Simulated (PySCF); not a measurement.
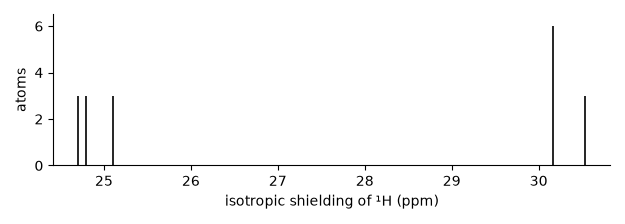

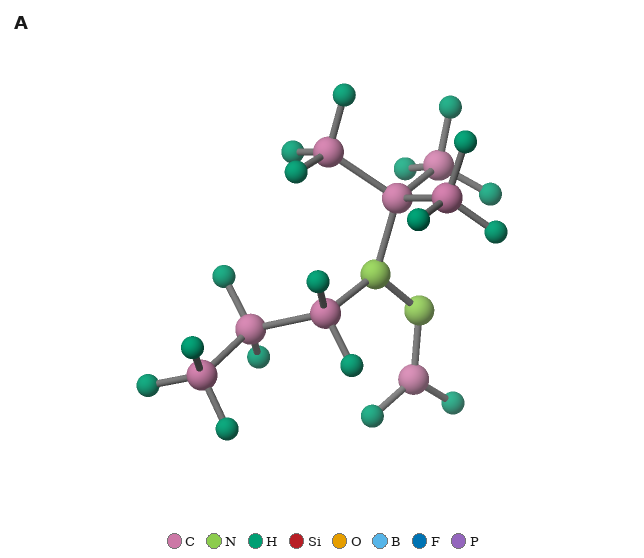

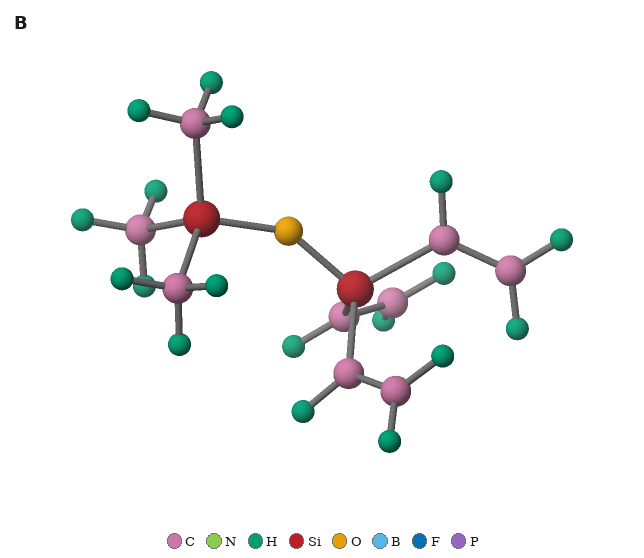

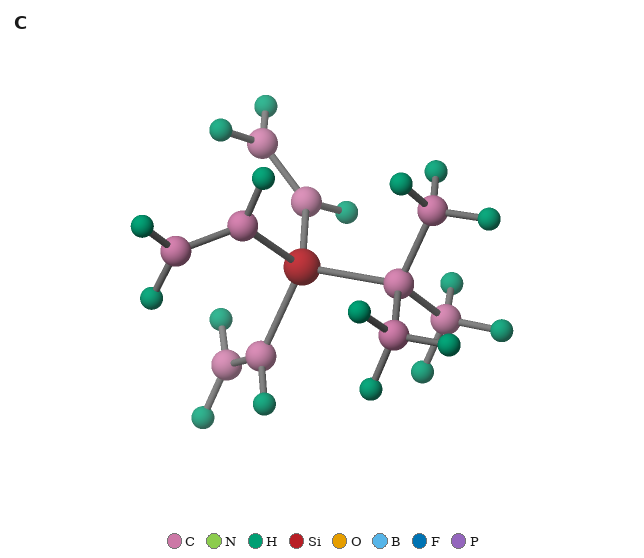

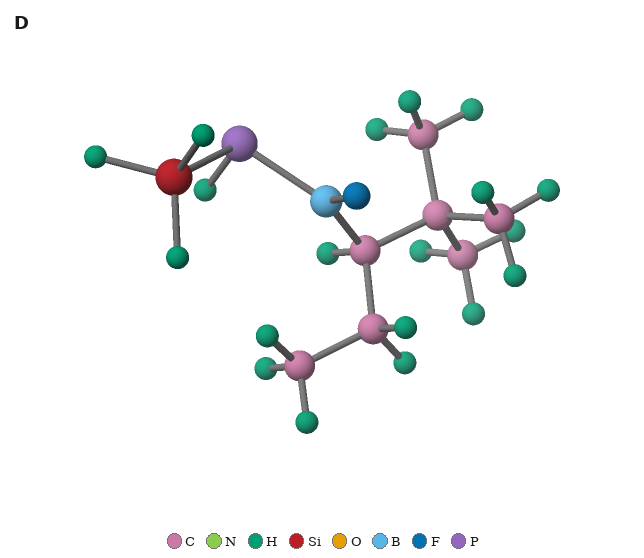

The sticks are computed shieldings of one of the molecules, for one fixed geometry (PBE0-D3(BJ)/def2-SVP) with near-equal lines merged to their mean. Low shielding means a high chemical shift. Method: GIAO PBE0/pcSseg-1 NMR shielding, non-relativistic, gas phase (PySCF 2.14.0).

Question: Match the spectrum to a structure.

Answer: C, `C=C[Si](C=C)(C=C)C(C)(C)C`. Its 18 H atoms give lines at 24.71 (3 atoms), 24.80 (3 atoms), 25.10 (3 atoms), 30.16 (6 atoms), 30.53 (3 atoms) ppm.

Timing: 4 timed runs behind this (PBE0/pcSseg-1 NMR shielding; inputs of 28 to 30 atoms) needed 39 to 80 s of wall time each, on 1 to 2 threads of various AMD EPYC and Intel Xeon processors. The hosts were shared with other jobs, which can slow a run.
